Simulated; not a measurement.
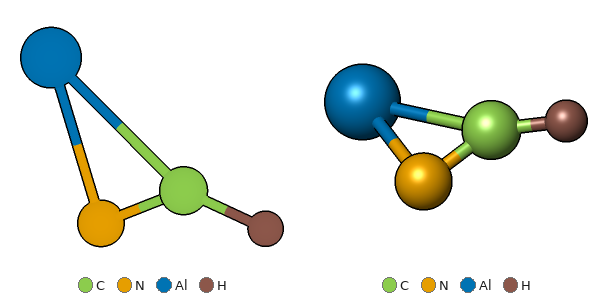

Both panels show the same species.

Charge 0, doublet. The computed structure is the end point of a PBE0-D4/def2-TZVP optimisation. No frequency run is at hand to confirm it as a minimum.

Identify the structure.

The molecule is CHAlN. The point group is Cs. It is an open-shell species. All atoms lie on one plane.

More results for the same structure follow; atom numbers are the same in all pictures, views and colours differ.

### Shape

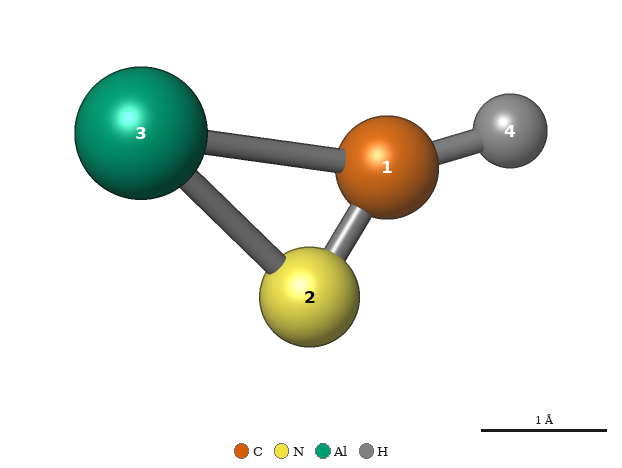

The atoms are numbered. No frequency run is at hand to confirm it as a minimum.

Estimate the angles N2–C1–Al3, N2–C1–H4, Al3–C1–H4, C1–N2–Al3, C1–Al3–N2.

```
    angle  degrees
N2–C1–Al3     66.2
 N2–C1–H4    136.7
Al3–C1–H4    157.1
C1–N2–Al3     80.1
C1–Al3–N2     33.7
```

### Charges

The questions are on Mulliken charges. No frequency run is at hand to confirm it as a minimum. Properties computed with UKS PBE0-D4/def2-TZVP.

List the Mulliken charges.

```
atom  value (e)
  C1      −0.16
  N2      −0.16
 Al3       0.15
  H4       0.17
```

### Electronic properties

No frequency run is at hand to confirm it as a minimum. Properties computed with UHF-CCSD(T), frozen core/def2-TZVPP.

Question: What is the ⟨S²⟩ of the determinant?

Answer: 0.774.

Question: Give the T1 diagnostic at this level.

Answer: 0.022.

### Dipole moment

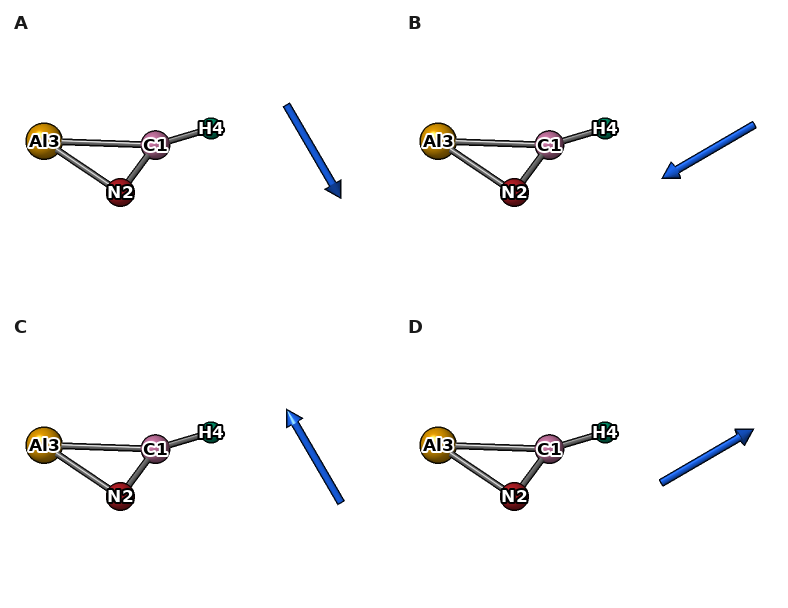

The same molecule four times, each with an arrow. No frequency run is at hand to confirm it as a minimum. Level of theory: UKS PBE0-D4/def2-TZVP.

Question: Which arrow points along the dipole moment, from the negative to the positive end?

Answer: D. The dipole moment is 1.54 D; it points from the side of Al3 to the side of H4 (the outermost atoms at the two ends).

Mulliken values depend strongly on the basis set and can even reverse the polarity of a bond.

Wall time of the runs with 4 atoms in the input: CCSD(T)/def2-TZVPP, 19 s; PBE0-D4/def2-TZVP, 20 s. They ran on 2 threads of Arm Neoverse V1. Launch command: `dft run in.yaml --threads 2 --pin off --events-out ev --progress --plain --max-ram 4352MiB`. The times give a sense of scale, and aren't a controlled comparison. The hosts were shared, so the times are rough. The program was a development build.
